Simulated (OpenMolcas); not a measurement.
**Energy and gradient calculation, with input and output: SiH4 (charge +1) (part 1 of 3)**

The run: energy and gradient calculation of SiH4, charge +1, multiplicity 2. Method and program: HF/pc-1, UHF, PCM solvent heptane (OpenMolcas 26.06).

The geometry is that of the parent species in another charge or spin state. The geometry comes from this level: GFN2-xTB.

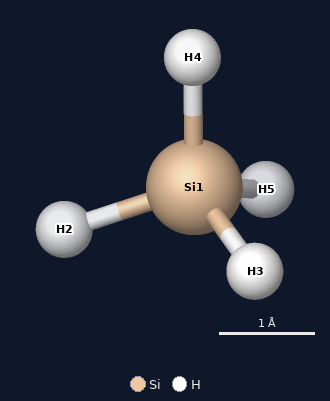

Figure 1. The input geometry (ball-and-stick view, seen at a tilt; atoms are numbered from 1 in the order of the input). Bond lengths as drawn: H–Si 1.46 Å.

### Input file
```
>>> EXPORT MOLCAS_PRINT=2

&GATEWAY
  Coord=mol.xyz
  Basis=pc-1
  Group=NoSym
  RF-Input
  PCM-Model
  Solvent=heptane
  End of RF-Input

&SEWARD

&SCF
  UHF
  Charge=1
  Spin=2
  PrOrbitals=0

&ALASKA
```

### File mol.xyz
```
5

Si     0.000060    -0.000040     0.000090
H      0.011300    -0.019430     1.460880
H      1.373450     0.011260    -0.497760
H     -0.696580     1.196700    -0.465720
H     -0.688230    -1.188490    -0.497490
```

Command:
```bash
export MOLCAS_MEM=1860
pymolcas mol.input > mol.log
```

### What the program printed
```
--- Start Module: gateway ---

                                              &GATEWAY

                       available to each process: 1.9 GB of memory, 1 thread

++    Symmetry information:
      ---------------------

                    Character Table for C1

                             E
                    a        1  x, y, xy, Rz, z, xz, Ry, yz, Rx, I
--

++    Basis set information:
      ----------------------

      Basis set label: SI.PC-1.........

      Electronic valence basis set:
      ------------------
      Associated Effective Charge  14.000000 au
      Associated Actual Charge     14.000000 au
      Nuclear Model: Point charge

      Shell  nPrim  nBasis  Cartesian Spherical Contaminant
         s      11       4        X
         p       8       3        X
         d       1       1                 X

      Basis set label: H.PC-1.........

      Electronic valence basis set:
      ------------------
      Associated Effective Charge   1.000000 au
      Associated Actual Charge      1.000000 au
      Nuclear Model: Point charge

      Shell  nPrim  nBasis  Cartesian Spherical Contaminant
         s       4       2        X
         p       1       1        X
--

++    Molecular structure info:
      -------------------------

                    ************************************************
                    **** Cartesian Coordinates / bohr, angstrom ****
                    ************************************************

     Center  Label                x              y              z                     x              y              z
        1      SI1              0.000113      -0.000076       0.000170              0.000060      -0.000040       0.000090
        2      H2               0.021354      -0.036717       2.760663              0.011300      -0.019430       1.460880
        3      H3               2.595444       0.021278      -0.940630              1.373450       0.011260      -0.497760
        4      H4              -1.316345       2.261435      -0.880083             -0.696580       1.196700      -0.465720
        5      H5              -1.300566      -2.245921      -0.940120             -0.688230      -1.188490      -0.497490

                    ***************************************
                    *    InterNuclear Distances / bohr    *
                    ***************************************

               1 SI1           2 H2            3 H3            4 H4            5 H5
    1 SI1      0.000000
    2 H2       2.760818        0.000000
    3 H3       2.760671        4.508756        0.000000
    4 H4       2.760859        4.508434        4.508222        0.000000
    5 H5       2.760386        4.508198        4.507670        4.507783        0.000000

                    *******************************************
                    *    InterNuclear Distances / angstrom    *
                    *******************************************

               1 SI1           2 H2            3 H3            4 H4            5 H5
    1 SI1      0.000000
    2 H2       1.460962        0.000000
    3 H3       1.460884        2.385931        0.000000
    4 H4       1.460984        2.385761        2.385648        0.000000
    5 H5       1.460734        2.385635        2.385356        2.385416        0.000000

                    **************************************
                    *    Valence Bond Angles / degree    *
                    **************************************
                          Atom centers                 Phi
                      2 H2       1 SI1      3 H3       109.49
                      2 H2       1 SI1      4 H4       109.47
                      2 H2       1 SI1      5 H5       109.48
                      3 H3       1 SI1      4 H4       109.47
                      3 H3       1 SI1      5 H5       109.46
                      4 H4       1 SI1      5 H5       109.46
--

            Nuclear Potential Energy             21.61574694 au

--- Stop Module: gateway /rc=_RC_ALL_IS_WELL_ ---

--- Start Module: seward ---

                                              &SEWARD

                       available to each process: 1.9 GB of memory, 1 thread

               SEWARD will generate:
                  Multipole Moment integrals up to order  2
                  Kinetic Energy integrals
                  Nuclear Attraction integrals (point charge)
                  One-Electron Hamiltonian integrals
                  Velocity integrals
                  Reaction Field integrals (PCM)
                  Orbital angular momentum around (  0.0001  -0.0001   0.0001 )
                  Velocity quadrupole around (  0.0001  -0.0001   0.0001 )
                  Two-Electron Repulsion integrals

                   Integrals are discarded if absolute value <: 1.00E-14
                   Integral cutoff threshold is set to       <: 1.00E-16

            Nuclear Potential Energy             21.61574694 au

      Basis set specifications :
      Symmetry species         a
      Basis functions           38

--- Stop Module: seward /rc=_RC_ALL_IS_WELL_ ---

--- Start Module: scf ---

                                                &SCF

                       available to each process: 1.9 GB of memory, 1 thread

++    Input section:
      --------------

      Header of the integral files:

      Cartesian coordinates in angstrom:
      -----------------------------------------------------
      No.  Label        X            Y            Z
      -----------------------------------------------------
       1   SI1        0.00006000  -0.00004000   0.00009000
       2   H2         0.01130000  -0.01943000   1.46088000
       3   H3         1.37345000   0.01126000  -0.49776000
       4   H4        -0.69658000   1.19670000  -0.46572000
       5   H5        -0.68823000  -1.18849000  -0.49749000
      -----------------------------------------------------
      Nuclear repulsion energy =   21.61574694
--

++    Orbital specifications:
      -----------------------

      Symmetry species               1
                                     a
      Frozen orbitals                0
      Start temperature = 0.500
      End temperature   = 0.010
      Temperature Factor= 0.460
      Deleted orbitals               0
      Total number of orbitals      38
      Number of basis functions     38
--

      Molecular charge                           1.000

      Polarizable Continuum Model (PCM) activated
      Solvent: heptane
      Version: Dielectric
      Average area for surface element on the cavity boundary: 0.4000 angstrom^2
      Minimum radius for added spheres: 0.2000 angstrom
      Calculation type: equilibrium

++    Optimization specifications:
      ----------------------------

      SCF Algorithm: Conventional USCF
      D(i)-D(i-1) density differences are used
      Number of density matrices in core                 5
      Maximum number of NDDO SCF iterations            400
      Maximum number of HF SCF iterations              400
      Threshold for SCF energy change             1.00E-09
      Threshold for density matrix                1.00E-04
      Threshold for Fock matrix                   1.50E-04
      Threshold for linear dependence             1.00E-09
      Threshold at which DIIS is turned on        1.50E-01
      Maximum depth in the DIIS procedure                5
      Maximum depth in the BFGS Hessian update          30
      Threshold at which QNR/C2DIIS is turned on  7.50E-02
      Threshold for Norm(delta) (QNR/C2DIIS)      1.00E-03
      All orbitals punched on: UHFORB
--

      Input vectors read from INPORB
      Orbital file label: *Guess orbitals

++ Convergence information
                               UHF SCF        iterations: Energy and convergence statistics

Iter     Tot. SCF        One-elec.       Two-elec.     Energy      Max Dij or  Max Fij      DNorm      TNorm      AccCon     Time
         Energy          Energy          Energy        Change      Delta Norm                                                in Sec.
   1  -288.761688200  -395.988121810   107.641157719   0.00E+00    1.76E-01*   4.00E-01*    6.04E+00   5.28E+01   None         0.
   2  -289.346575712  -397.086584429   108.154732825  -5.85E-01*   4.11E-02*   5.85E-02*    5.84E+00   5.29E+01   EDIIS        0.
   3  -290.558112335  -399.531277365   109.387889138  -1.21E+00*   4.18E-02*   4.09E-02*    5.01E+00   5.32E+01   EDIIS        0.
   4  -290.787426232  -399.513893412   109.141191290  -2.29E-01*   2.78E-02*   1.16E-02*    1.31E+00   5.32E+01   EDIIS        0.
   5  -290.793441982  -399.430150736   109.051432862  -6.02E-03*   1.98E-02*   7.09E-03*    1.17E-01   5.32E+01   EDIIS        0.
   6  -290.842087085  -399.433316540   109.005953563  -4.86E-02*   4.67E-02*   4.50E-02*    4.31E-01   5.32E+01   EDIIS        0.
   7  -290.904036155  -399.503176610   109.013864564  -6.19E-02*   5.41E-02*   2.76E-02*    2.92E-01   5.32E+01   EDIIS        0.
   8  -290.908445876  -399.522842850   109.029121084  -4.41E-03*   4.35E-02*   1.27E-02*    1.38E-01   5.32E+01   EDIIS        0.

       Fermi aufbau procedure completed!
      nOcc(alpha)=    9
      nOcc(beta) =    8

   9  -290.909715798  -399.511772216   109.016780527  -1.27E-03*   1.35E-02*   1.87E-02*    6.66E-02   5.32E+01   c2DIIS       0.
  10  -290.910465169  -399.499118174   109.003377114  -7.49E-04*   1.66E-02*   2.06E-03*    2.28E-02   5.32E+01   QNRc2DIIS    0.
  11  -290.910530146  -399.499193428   109.003387390  -6.50E-05*   6.58E-02*   1.79E-03*    1.54E-02   5.32E+01   QNRc2DIIS    0.
  12  -290.910648297  -399.498731557   109.002807369  -1.18E-04*   1.21E-02*   7.58E-04*    5.82E-02   5.32E+01   QNRc2DIIS    0.
  13  -290.910660259  -399.498354103   109.002417953  -1.20E-05*   2.38E-02*   5.62E-04*    1.01E-02   5.32E+01   QNRc2DIIS    0.
  14  -290.910677072  -399.497622402   109.001669439  -1.68E-05*   1.12E-02*   3.53E-04*    2.14E-02   5.32E+01   QNRc2DIIS    0.
  15  -290.910680579  -399.498217989   109.002261518  -3.51E-06*   4.03E-04    5.42E-05     1.07E-02   5.32E+01   QNRc2DIIS    0.
  16  -290.910680624  -399.498211529   109.002255014  -4.44E-08*   6.00E-04    2.99E-05     5.33E-04   5.32E+01   QNRc2DIIS    0.
  17  -290.910680650  -399.498180688   109.002224146  -2.66E-08*   2.18E-04    1.94E-05     6.62E-04   5.32E+01   QNRc2DIIS    0.
  18  -290.910680655  -399.498170367   109.002213821  -4.49E-09*   7.50E-04    1.56E-05     1.94E-04   5.32E+01   QNRc2DIIS    0.
  19  -290.910680667  -399.498155337   109.002198779  -1.18E-08*   2.80E-04    8.17E-06     6.22E-04   5.32E+01   QNRc2DIIS    0.
  20  -290.910680668  -399.498172436   109.002215876  -1.73E-09*   7.74E-06    1.67E-06     2.54E-04   5.32E+01   QNRc2DIIS    0.
  21  -290.910680668  -399.498171409   109.002214850  -1.96E-11    5.00E-06    4.40E-07     1.52E-05   5.32E+01   QNRc2DIIS    0.

       Convergence after  21 Iterations
--

 *****************************************************************************************************************************
 *                                             SCF/KS-DFT Program, Final results                                             *
 *                                                       Final Results                                                       *
 *****************************************************************************************************************************

::    Total SCF energy                               -290.9106806684
      One-electron energy                            -399.4981714094
      Two-electron energy                             109.0022148497
      Nuclear repulsion energy                         -0.4147241087
      Kinetic energy (interpolated)                   291.5674670940
      Virial theorem                                    0.9977473947
      Total spin, S(S+1)                                0.7578288983
      Total spin, S                                     0.5039068175
      Max non-diagonal density matrix element           0.0000015539
      Max non-diagonal Fock matrix element              0.0000002640

      No orbitals printed
      No orbitals printed

++    Molecular charges:
      ------------------

      Mulliken charges per centre
      ---------------------------

                            SI1                     H2                      H3                      H4                      H5
                     alpha        beta       alpha        beta       alpha        beta       alpha        beta       alpha        beta
      Total        6.7932      6.6096      0.5182      0.4617      0.6498     -0.0044      0.5209      0.4700      0.5180      0.4630
      Total             13.4028                  0.9799                  0.6454                  0.9909                  0.9810

      Charge            0.5972                  0.0201                  0.3546                  0.0091                  0.0190

      Total electronic charge=   17.000000

      Total            charge=    1.000000
--

++    Molecular orbitals:
      -------------------

      Title: Natural orbitals

      Molecular orbitals for symmetry species 1: a

          Orbital            1         2         3         4         5         6         7         8         9        10
          Energy          -68.8861   -6.2627   -4.3801   -4.3801   -4.3928   -0.5986   -0.5973   -0.8538   -0.4911    0.2771
          Occ. No.          2.0000    2.0000    2.0000    2.0000    2.0000    1.9996    1.9996    1.9969    1.0000    0.0031
```

Cost: the OpenMolcas run behind this (5 atoms in its input) took 3.6 s on one thread of Arm Neoverse V1. The host was shared with other jobs.
